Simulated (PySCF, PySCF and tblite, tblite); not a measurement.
# (CF3)2CHOH (HFIP) (C3H2F6O): conformers and averaged spectra

Aim: find the conformers of (CF3)2CHOH (HFIP) (C3H2F6O) (`OC(C(F)(F)F)C(F)(F)F`), weigh them, and average their properties.

Programs: PySCF 2.14.0 with density-fitted response routines of our own, and tblite 0.8.0. All values are computed, except where a source is named. Atoms count from 0 throughout.

## 1. The molecule as given

12 atoms, charge 0, multiplicity 1; geometry from: MMFF94s geometry.

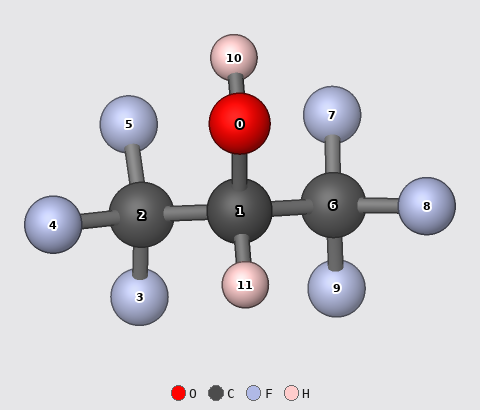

The starting geometry (oxygen red, carbon dark grey, fluorine light blue, hydrogen pink), atoms numbered.

## 2. GFN2-xTB relaxation, conformer 1

Job settings and geometry (Å):

```
{"job": {"xc": "GFN2-xTB", "basis": "xTB", "kind": "relax"}, "charge": 0, "multiplicity": 1}
O      0.435100     1.504500    -0.837100
C      0.067200     0.570100     0.205100
C     -1.256500    -0.098700    -0.033000
F     -1.620800    -0.933200     0.943300
F     -2.247500     0.833900    -0.118500
F     -1.274300    -0.783400    -1.202200
C      1.089500    -0.543200     0.349600
F      1.212500    -1.252400    -0.785500
F      2.319400    -0.041600     0.630200
F      0.784200    -1.403400     1.354900
H      0.467800     1.009400    -1.679500
H      0.024500     1.137400     1.146800
```

Launch:

```console
> OMP_NUM_THREADS=1 python ens_run.py task.json out
```

This one command runs the whole study; its stages follow in the order run.

The log of the run:

```text
step      E/eV     max force
  0   -1085.68070    2.119
  1   -1085.81675    0.684
  2   -1085.82910    0.339
  3   -1085.83744    0.266
  4   -1085.84241    0.179
  5   -1085.84586    0.169
  6   -1085.84944    0.181
  7   -1085.85184    0.123
  8   -1085.85329    0.096
  9   -1085.85437    0.094
 10   -1085.85567    0.156
 11   -1085.85736    0.167
 12   -1085.85930    0.126
 13   -1085.86084    0.092
 14   -1085.86159    0.069
 15   -1085.86188    0.037
 16   -1085.86188    0.037
 17   -1085.86196    0.033
 18   -1085.86213    0.029
 19   -1085.86217    0.025
 20   -1085.86222    0.019
 21   -1085.86225    0.019
 22   -1085.86228    0.016
 23   -1085.86230    0.012
 24   -1085.86232    0.012
 25   -1085.86234    0.016
 26   -1085.86237    0.019
 27   -1085.86241    0.022
 28   -1085.86246    0.026
 29   -1085.86252    0.029
 30   -1085.86259    0.029
 31   -1085.86267    0.023
 32   -1085.86273    0.020
 33   -1085.86278    0.023
 34   -1085.86282    0.025
 35   -1085.86284    0.016
 36   -1085.86286    0.008
 37   -1085.86287    0.008
 38   -1085.86287    0.007
 39   -1085.86288    0.008
 40   -1085.86289    0.007
 41   -1085.86290    0.007
 42   -1085.86290    0.006
 43   -1085.86290    0.003
```

The energy fell by 0.182 eV, and the atoms moved 0.07 Å (root mean square).

**GFN2-xTB relaxation, conformer 2**

Job settings and geometry (Å):

```
{"job": {"xc": "GFN2-xTB", "basis": "xTB", "kind": "relax"}, "charge": 0, "multiplicity": 1}
O     -0.117000     1.090300    -1.371000
C     -0.121700     0.505600    -0.053900
C     -1.256900    -0.458400     0.191000
F     -2.454500     0.179400    -0.007400
F     -1.240000    -1.520700    -0.632800
F     -1.280500    -0.921400     1.454300
C      1.154800    -0.262100     0.239800
F      1.313500    -1.348600    -0.530100
F      2.223300     0.542800     0.001000
F      1.240500    -0.648200     1.537500
H      0.743100     1.507400    -1.515700
H     -0.203500     1.333100     0.661300
```

The log of the run:

```text
step      E/eV     max force
  0   -1085.58537    1.932
  1   -1085.70407    0.607
  2   -1085.72503    0.387
  3   -1085.74687    0.400
  4   -1085.75836    0.275
  5   -1085.76454    0.219
  6   -1085.76981    0.168
  7   -1085.77373    0.175
  8   -1085.77709    0.164
  9   -1085.78024    0.186
 10   -1085.78341    0.181
 11   -1085.78668    0.153
 12   -1085.78988    0.153
 13   -1085.79242    0.110
 14   -1085.79384    0.071
 15   -1085.79451    0.058
 16   -1085.79489    0.047
 17   -1085.79518    0.045
 18   -1085.79541    0.038
 19   -1085.79541    0.038
 20   -1085.79549    0.034
 21   -1085.79562    0.023
 22   -1085.79567    0.025
 23   -1085.79577    0.025
 24   -1085.79586    0.031
 25   -1085.79596    0.031
 26   -1085.79604    0.025
 27   -1085.79610    0.020
 28   -1085.79617    0.021
 29   -1085.79622    0.020
 30   -1085.79627    0.019
 31   -1085.79632    0.022
 32   -1085.79636    0.020
 33   -1085.79640    0.018
 34   -1085.79645    0.020
 35   -1085.79651    0.021
 36   -1085.79657    0.024
 37   -1085.79665    0.024
 38   -1085.79672    0.027
 39   -1085.79680    0.028
 40   -1085.79687    0.027
 41   -1085.79693    0.019
 42   -1085.79698    0.020
 43   -1085.79704    0.022
 44   -1085.79710    0.024
 45   -1085.79717    0.025
 46   -1085.79724    0.020
 47   -1085.79731    0.021
 48   -1085.79740    0.027
 49   -1085.79749    0.034
 50   -1085.79757    0.034
 51   -1085.79766    0.026
 52   -1085.79775    0.024
 53   -1085.79786    0.026
 54   -1085.79798    0.029
 55   -1085.79809    0.028
 56   -1085.79820    0.024
 57   -1085.79829    0.031
 58   -1085.79838    0.029
 59   -1085.79851    0.032
 60   -1085.79870    0.039
 61   -1085.79892    0.041
 62   -1085.79902    0.023
 63   -1085.79908    0.022
 64   -1085.79912    0.024
 65   -1085.79922    0.025
 66   -1085.79931    0.025
 67   -1085.79937    0.015
 68   -1085.79940    0.013
 69   -1085.79941    0.010
 70   -1085.79943    0.011
 71   -1085.79945    0.011
 72   -1085.79946    0.009
 73   -1085.79948    0.010
 74   -1085.79949    0.010
 75   -1085.79951    0.012
 76   -1085.79953    0.013
 77   -1085.79955    0.009
 78   -1085.79956    0.007
 79   -1085.79957    0.006
 80   -1085.79957    0.004
 81   -1085.79957    0.004
```

Relaxing gained 0.214 eV and moved the atoms by 0.15 Å on average (rms).

## 3. DFT optimisation, start 1: PBE0-D3(BJ)/def2-SVP

Job settings and geometry (Å):

```
{"job": {"kind": "geom", "xc": "PBE0", "basis": "def2-SVP", "d3": "d3bj", "grid": 1, "maxiter": 40}, "charge": 0, "multiplicity": 1}
O      0.407754     1.417035    -0.823811
C      0.071771     0.549968     0.201059
C     -1.321234    -0.074788    -0.043520
F     -1.683706    -0.932461     0.907972
F     -2.252695     0.877342    -0.097002
F     -1.355241    -0.722985    -1.213663
C      1.147412    -0.548175     0.365965
F      1.308051    -1.235308    -0.770934
F      2.326155    -0.000189     0.661529
F      0.860894    -1.418903     1.331301
H      0.461307     0.952642    -1.673496
H      0.030730     1.135137     1.128572
```

The log of the run:

```text
step   0  E = -788.45707116  max force = 0.013633
step   1  E = -788.45790083  max force = 0.009592
step   2  E = -788.45822253  max force = 0.002251
step   3  E = -788.45827897  max force = 0.000705
step   4  E = -788.45830105  max force = 0.000536
step   5  E = -788.45830785  max force = 0.000469
step   6  E = -788.45831162  max force = 0.000322
optimisation converged
```

It took 56 s on 1 thread of Intel Xeon 6975P-C, shared host; peak memory 0.6 GiB.

Relaxing gained 0.034 eV and moved the atoms by 0.04 Å on average (rms).

## 4. DFT optimisation, start 2: PBE0-D3(BJ)/def2-SVP

Job settings and geometry (Å):

```
{"job": {"kind": "geom", "xc": "PBE0", "basis": "def2-SVP", "d3": "d3bj", "grid": 1, "maxiter": 40}, "charge": 0, "multiplicity": 1}
O     -0.124013     0.967572    -1.330344
C     -0.096736     0.489422    -0.029570
C     -0.778974    -0.892533    -0.046688
F     -2.074902    -0.765022    -0.327770
F     -0.249442    -1.714916    -0.941027
F     -0.694847    -1.484511     1.149389
C      1.346061     0.386497     0.515468
F      2.059229    -0.589053    -0.031762
F      1.986473     1.539277     0.255662
F      1.365466     0.220474     1.837590
H      0.639210     1.533930    -1.510746
H     -0.661992     1.123690     0.676626
```

The log of the run:

```text
step   0  E = -788.45378601  max force = 0.009932
step   1  E = -788.42845256  max force = 0.089320
step   2  E = -788.45109133  max force = 0.034522
step   3  E = -788.45449268  max force = 0.012074
step   4  E = -788.45527603  max force = 0.002797
step   5  E = -788.45559215  max force = 0.002391
step   6  E = -788.45602299  max force = 0.005438
step   7  E = -788.45621395  max force = 0.002841
step   8  E = -788.45628566  max force = 0.000648
step   9  E = -788.45630388  max force = 0.001043
step  10  E = -788.45630377  max force = 0.001795
step  11  E = -788.45630115  max force = 0.001438
step  12  E = -788.45630283  max force = 0.000570
step  13  E = -788.45630712  max force = 0.000366
optimisation converged
```

Wall time 1.9 min (1 thread of Intel Xeon 6975P-C, shared host); peak memory 0.61 GiB.

Gain 0.069 eV; displacement 0.12 Å root mean square.

## 5. Shieldings, conformer 1: PBE0/pcSseg-1 in chloroform

Job settings and geometry (Å):

```
{"job": {"xc": "PBE0", "basis": "pcSseg-1", "solvent": "chloroform", "kind": "nmr", "pop": true}, "charge": 0, "multiplicity": 1}
O      1.165339     1.047686    -0.571392
C      0.203865     0.465009     0.235774
C     -1.155213     0.467204    -0.470048
F     -2.111319    -0.083062     0.269647
F     -1.511692     1.715116    -0.749324
F     -1.078475    -0.203134    -1.624896
C      0.664436    -0.926197     0.679594
F      0.916194    -1.688124    -0.391128
F      1.790152    -0.821445     1.376152
F     -0.234877    -1.547777     1.432207
H      1.262320     0.501240    -1.362873
H      0.096162     1.076793     1.144496
```

The log of the run:

```text
coarse grid: 12104 points
cycle   1  E = -788.5991930240  dE =  1.916e+00  |g| = 1.320e+00  |ddm| = 3.045e+00
cycle   2  E = -788.2506106864  dE =  3.486e-01  |g| = 2.027e+00  |ddm| = 1.733e+00
cycle   3  E = -788.8859003463  dE = -6.353e-01  |g| = 7.498e-02  |ddm| = 1.123e+00
cycle   4  E = -788.8864917465  dE = -5.914e-04  |g| = 5.160e-02  |ddm| = 7.513e-02
cycle   5  E = -788.8869623671  dE = -4.706e-04  |g| = 9.547e-03  |ddm| = 3.325e-02
cycle   6  E = -788.8869734751  dE = -1.111e-05  |g| = 3.306e-03  |ddm| = 6.417e-03
cycle   7  E = -788.8869753407  dE = -1.866e-06  |g| = 3.326e-04  |ddm| = 2.338e-03
final grid: 125200 points
cycle   8  E = -788.9949400821  dE = -6.574e-05  |g| = 9.001e-03  |ddm| = 2.600e-02
cycle   9  E = -788.9949256909  dE =  1.439e-05  |g| = 1.319e-02  |ddm| = 1.236e-02
cycle  10  E = -788.9949540528  dE = -2.836e-05  |g| = 3.967e-04  |ddm| = 7.120e-03
cycle  11  E = -788.9949540740  dE = -2.119e-08  |g| = 2.327e-04  |ddm| = 4.420e-04
cycle  12  E = -788.9949540833  dE = -9.305e-09  |g| = 6.513e-05  |ddm| = 1.759e-04
cycle  13  E = -788.9949540839  dE = -5.712e-10  |g| = 1.639e-05  |ddm| = 4.338e-05
converged SCF energy = -788.9949540839

GIAO shielding tensors (ppm)
atom      isotropic    diamagn.    paramagn.     s11        s22        s33       span
  0 O      313.517     388.434     -74.916    300.327    302.363    337.863     37.536
  1 C      113.348     247.785    -134.437     99.628    112.969    127.448     27.819
  2 C       56.794     241.924    -185.130     52.489     57.214     60.679      8.189
  3 F      266.798     472.942    -206.143    190.284    277.554    332.557    142.273
  4 F      261.976     470.932    -208.956    184.083    256.881    344.964    160.880
  5 F      274.509     474.324    -199.815    193.959    282.074    347.494    153.535
  6 C       56.781     241.910    -185.129     52.459     57.270     60.614      8.155
  7 F      274.390     474.314    -199.924    193.401    281.829    347.939    154.538
  8 F      261.534     470.974    -209.440    183.784    255.644    345.175    161.391
  9 F      267.671     472.930    -205.259    191.637    278.968    332.407    140.771
 10 H       29.203      31.397      -2.194     21.473     25.959     40.178     18.705
 11 H       27.137      28.268      -1.131     25.513     25.617     30.281      4.767
```

Wall time 21 s (1 thread of Intel Xeon 6975P-C, shared host); peak memory 1 GiB.

This run: HOMO -9.30 eV, LUMO 1.45 eV; dipole 0.50 D.

## 6. Single-point energy, conformer 1: PBE0/def2-SVPD in chloroform

The job, as its differences from that of step 5:

```diff
@@ -1,2 +1,2 @@
-{"job": {"xc": "PBE0", "basis": "pcSseg-1", "solvent": "chloroform", "kind": "nmr", "pop": true}, "charge": 0, "multiplicity": 1}
+{"job": {"xc": "PBE0", "basis": "def2-SVPD", "solvent": "chloroform", "kind": "sp"}, "charge": 0, "multiplicity": 1}
 O      1.165339     1.047686    -0.571392
```

The log of the run:

```text
coarse grid: 12104 points
cycle   1  E = -788.1292558134  dE =  1.853e+00  |g| = 1.244e+00  |ddm| = 4.316e+00
cycle   2  E = -787.8028839468  dE =  3.264e-01  |g| = 1.903e+00  |ddm| = 2.958e+00
cycle   3  E = -788.3984371248  dE = -5.956e-01  |g| = 8.236e-02  |ddm| = 1.854e+00
cycle   4  E = -788.3992290746  dE = -7.919e-04  |g| = 5.228e-02  |ddm| = 1.449e-01
cycle   5  E = -788.3997153655  dE = -4.863e-04  |g| = 1.074e-02  |ddm| = 5.943e-02
cycle   6  E = -788.3997321470  dE = -1.678e-05  |g| = 3.048e-03  |ddm| = 1.147e-02
cycle   7  E = -788.3997339289  dE = -1.782e-06  |g| = 3.661e-04  |ddm| = 3.737e-03
final grid: 125200 points
cycle   8  E = -788.5095237489  dE = -5.467e-05  |g| = 9.196e-03  |ddm| = 9.855e-02
cycle   9  E = -788.5095077517  dE =  1.600e-05  |g| = 1.346e-02  |ddm| = 2.070e-02
cycle  10  E = -788.5095387210  dE = -3.097e-05  |g| = 3.914e-04  |ddm| = 1.191e-02
cycle  11  E = -788.5095387400  dE = -1.907e-08  |g| = 2.633e-04  |ddm| = 7.551e-04
cycle  12  E = -788.5095387529  dE = -1.285e-08  |g| = 5.701e-05  |ddm| = 2.880e-04
cycle  13  E = -788.5095387534  dE = -4.782e-10  |g| = 1.670e-05  |ddm| = 7.124e-05
converged SCF energy = -788.5095387534
```

Wall time 16 s (1 thread of Intel Xeon 6975P-C, shared host); peak memory 0.97 GiB.

Key values: HOMO -9.44 eV, LUMO 0.49 eV; dipole 0.55 D.

## 7. Shieldings, conformer 2: PBE0/pcSseg-1 in chloroform

Job settings and geometry (Å):

```
{"job": {"xc": "PBE0", "basis": "pcSseg-1", "solvent": "chloroform", "kind": "nmr", "pop": false}, "charge": 0, "multiplicity": 1}
O      0.129360     0.908633    -1.368027
C      0.007395     0.470203    -0.061131
C     -0.891342    -0.764235    -0.087500
F     -2.115926    -0.415142    -0.469353
F     -0.442020    -1.686119    -0.925809
F     -0.974161    -1.303719     1.128491
C      1.383934     0.207724     0.553576
F      2.016556    -0.806669    -0.017406
F      2.129695     1.309604     0.371411
F      1.305231    -0.019154     1.858949
H      0.658433     1.714093    -1.372613
H     -0.491320     1.199592     0.606607
```

The log of the run:

```text
coarse grid: 12104 points
cycle   1  E = -788.6025116584  dE =  1.926e+00  |g| = 1.313e+00  |ddm| = 3.047e+00
cycle   2  E = -788.2737928039  dE =  3.287e-01  |g| = 1.993e+00  |ddm| = 1.673e+00
cycle   3  E = -788.8857466402  dE = -6.120e-01  |g| = 7.342e-02  |ddm| = 1.073e+00
cycle   4  E = -788.8863825923  dE = -6.360e-04  |g| = 4.626e-02  |ddm| = 7.327e-02
cycle   5  E = -788.8867804159  dE = -3.978e-04  |g| = 8.887e-03  |ddm| = 3.128e-02
cycle   6  E = -788.8867903260  dE = -9.910e-06  |g| = 3.091e-03  |ddm| = 5.611e-03
final grid: 125200 points
cycle   7  E = -788.9931300166  dE = -6.024e-05  |g| = 9.615e-03  |ddm| = 2.508e-02
cycle   8  E = -788.9931138761  dE =  1.614e-05  |g| = 1.403e-02  |ddm| = 1.339e-02
cycle   9  E = -788.9931453531  dE = -3.148e-05  |g| = 4.106e-04  |ddm| = 7.775e-03
cycle  10  E = -788.9931453773  dE = -2.415e-08  |g| = 1.838e-04  |ddm| = 4.134e-04
cycle  11  E = -788.9931453828  dE = -5.516e-09  |g| = 5.174e-05  |ddm| = 1.372e-04
cycle  12  E = -788.9931453831  dE = -3.536e-10  |g| = 1.391e-05  |ddm| = 3.145e-05
converged SCF energy = -788.9931453831

GIAO shielding tensors (ppm)
atom      isotropic    diamagn.    paramagn.     s11        s22        s33       span
  0 O      314.940     387.492     -72.552    277.901    306.703    360.215     82.314
  1 C      111.935     246.406    -134.472    100.373    109.343    126.088     25.714
  2 C       57.571     239.903    -182.332     52.175     57.981     62.558     10.383
  3 F      259.364     471.341    -211.977    180.397    253.549    344.146    163.749
  4 F      273.472     472.499    -199.028    196.841    283.238    340.336    143.495
  5 F      264.317     473.186    -208.868    186.978    268.655    337.319    150.340
  6 C       56.721     242.922    -186.202     52.560     56.761     60.840      8.280
  7 F      276.114     472.933    -196.819    201.589    284.553    342.200    140.611
  8 F      264.755     471.934    -207.179    179.706    262.832    351.728    172.022
  9 F      264.187     472.726    -208.539    186.844    272.882    332.835    145.991
 10 H       29.151      30.205      -1.054     18.857     26.155     42.440     23.583
 11 H       26.958      29.062      -2.104     25.003     25.886     29.986      4.983
```

Run time: 18 s. Hardware: 1 thread of Intel Xeon 6975P-C, shared host; peak memory 1.2 GiB.

Key values: HOMO -9.17 eV, LUMO 1.25 eV; dipole 2.89 D.

## 8. Single-point energy, conformer 2: PBE0/def2-SVPD in chloroform

The job, as its differences from that of step 7:

```diff
@@ -1,2 +1,2 @@
-{"job": {"xc": "PBE0", "basis": "pcSseg-1", "solvent": "chloroform", "kind": "nmr", "pop": false}, "charge": 0, "multiplicity": 1}
+{"job": {"xc": "PBE0", "basis": "def2-SVPD", "solvent": "chloroform", "kind": "sp"}, "charge": 0, "multiplicity": 1}
 O      0.129360     0.908633    -1.368027
```

The log of the run:

```text
coarse grid: 12104 points
cycle   1  E = -788.1343010573  dE =  1.861e+00  |g| = 1.235e+00  |ddm| = 4.327e+00
cycle   2  E = -787.8289269577  dE =  3.054e-01  |g| = 1.866e+00  |ddm| = 2.849e+00
cycle   3  E = -788.3996424864  dE = -5.707e-01  |g| = 7.971e-02  |ddm| = 1.757e+00
cycle   4  E = -788.4004613952  dE = -8.189e-04  |g| = 4.596e-02  |ddm| = 1.379e-01
cycle   5  E = -788.4008467189  dE = -3.853e-04  |g| = 1.050e-02  |ddm| = 5.591e-02
cycle   6  E = -788.4008627028  dE = -1.598e-05  |g| = 3.063e-03  |ddm| = 1.142e-02
cycle   7  E = -788.4008644329  dE = -1.730e-06  |g| = 3.693e-04  |ddm| = 3.509e-03
final grid: 125200 points
cycle   8  E = -788.5088296649  dE = -5.053e-05  |g| = 8.574e-03  |ddm| = 9.625e-02
cycle   9  E = -788.5088162929  dE =  1.337e-05  |g| = 1.243e-02  |ddm| = 1.881e-02
cycle  10  E = -788.5088426885  dE = -2.640e-05  |g| = 3.579e-04  |ddm| = 1.072e-02
cycle  11  E = -788.5088427055  dE = -1.700e-08  |g| = 2.339e-04  |ddm| = 6.824e-04
cycle  12  E = -788.5088427157  dE = -1.022e-08  |g| = 5.778e-05  |ddm| = 2.623e-04
cycle  13  E = -788.5088427162  dE = -5.000e-10  |g| = 1.414e-05  |ddm| = 6.156e-05
converged SCF energy = -788.5088427162
```

Run time: 15 s. Hardware: 1 thread of Intel Xeon 6975P-C, shared host; peak memory 0.97 GiB.

In short: HOMO -9.33 eV, LUMO 0.42 eV; dipole 2.97 D.

## 9. Couplings, conformer 1: B3LYP/pcJ-1+pcSseg-1

Job settings and geometry (Å):

```
{"job": {"xc": "B3LYP", "basis": {"default": "pcSseg-1", "H": "pcJ-1", "F": "pcJ-1"}, "nuclei": ["H", "F", "P", "Si", "B"], "kind": "j"}, "charge": 0, "multiplicity": 1}
O      1.165339     1.047686    -0.571392
C      0.203865     0.465009     0.235774
C     -1.155213     0.467204    -0.470048
F     -2.111319    -0.083062     0.269647
F     -1.511692     1.715116    -0.749324
F     -1.078475    -0.203134    -1.624896
C      0.664436    -0.926197     0.679594
F      0.916194    -1.688124    -0.391128
F      1.790152    -0.821445     1.376152
F     -0.234877    -1.547777     1.432207
H      1.262320     0.501240    -1.362873
H      0.096162     1.076793     1.144496
```

The log of the run:

```text
coarse grid: 12104 points
cycle   1  E = -789.3773039564  dE =  1.873e+00  |g| = 1.417e+00  |ddm| = 2.941e+00
cycle   2  E = -788.8423777837  dE =  5.349e-01  |g| = 2.373e+00  |ddm| = 1.971e+00
cycle   3  E = -789.6956603709  dE = -8.533e-01  |g| = 9.898e-02  |ddm| = 1.334e+00
cycle   4  E = -789.6964612570  dE = -8.009e-04  |g| = 7.941e-02  |ddm| = 1.133e-01
cycle   5  E = -789.6975123370  dE = -1.051e-03  |g| = 1.388e-02  |ddm| = 4.849e-02
cycle   6  E = -789.6975368190  dE = -2.448e-05  |g| = 4.685e-03  |ddm| = 9.888e-03
cycle   7  E = -789.6975408606  dE = -4.042e-06  |g| = 4.281e-04  |ddm| = 3.413e-03
final grid: 125200 points
cycle   8  E = -789.7977775968  dE = -2.429e-04  |g| = 7.783e-03  |ddm| = 2.377e-02
cycle   9  E = -789.7977672161  dE =  1.038e-05  |g| = 1.141e-02  |ddm| = 9.621e-03
cycle  10  E = -789.7977858353  dE = -1.862e-05  |g| = 4.737e-04  |ddm| = 5.795e-03
cycle  11  E = -789.7977858524  dE = -1.715e-08  |g| = 3.459e-04  |ddm| = 5.237e-04
cycle  12  E = -789.7977858735  dE = -2.105e-08  |g| = 7.139e-05  |ddm| = 2.610e-04
cycle  13  E = -789.7977858742  dE = -7.378e-10  |g| = 1.679e-05  |ddm| = 4.265e-05
converged SCF energy = -789.7977858742

Indirect spin-spin couplings (Hz)
  i      j    bonds     total        FC       PSO       DSO        SD
  3 F    4 F    2     64.906    35.406   -20.824    -0.175    50.500
  3 F    5 F    2     63.092    34.597   -20.897    -0.001    49.392
  3 F    7 F    4      1.642    -0.368     2.705    -0.238    -0.457
  3 F    8 F    4      1.953     2.631     0.481    -0.995    -0.163
  3 F    9 F    4     42.230    51.263   -13.259     1.422     2.805
  3 F   10 H    4     -1.733    -0.859     0.734    -1.449    -0.160
  3 F   11 H    3     -1.771    -2.165     0.257     0.581    -0.444
  4 F    5 F    2     60.939    39.538   -29.043    -0.087    50.531
  4 F    7 F    4      3.332     4.872    -0.086    -1.098    -0.356
  4 F    8 F    4      9.845     6.879    -0.391    -1.098     4.455
  4 F    9 F    4      2.013     2.581     0.642    -1.019    -0.191
  4 F   11 H    3      2.579     2.157     0.231     0.694    -0.504
  5 F    7 F    4     18.446    22.387    -6.727     1.291     1.495
  5 F    8 F    4      3.335     4.811    -0.007    -1.113    -0.356
  5 F    9 F    4      1.433    -0.355     2.640    -0.158    -0.693
  5 F   10 H    4     -0.642    -0.523    -2.117     2.351    -0.353
  5 F   11 H    3     15.950    16.214     1.520    -1.826     0.043
  7 F    8 F    2     62.380    39.894   -28.122    -0.086    50.694
  7 F    9 F    2     62.433    34.422   -21.193     0.001    49.203
  7 F   10 H    4     -0.908    -0.799    -2.194     2.459    -0.373
  7 F   11 H    3     15.366    15.614     1.540    -1.826     0.038
  8 F    9 F    2     63.927    35.112   -21.399    -0.176    50.389
  8 F   11 H    3      2.978     2.599     0.170     0.732    -0.523
  9 F   10 H    4     -1.738    -0.833     0.700    -1.431    -0.175
  9 F   11 H    3     -1.967    -2.387     0.304     0.522    -0.406
 10 H   11 H    3     17.581    18.006     3.392    -3.818         -
```

Run time: 60 s. Hardware: 1 thread of Intel Xeon 6975P-C, shared host; peak memory 1.1 GiB.

Key values: HOMO -9.18 eV, LUMO 0.71 eV; dipole 0.43 D.

(Continued in part 2 of 2.)
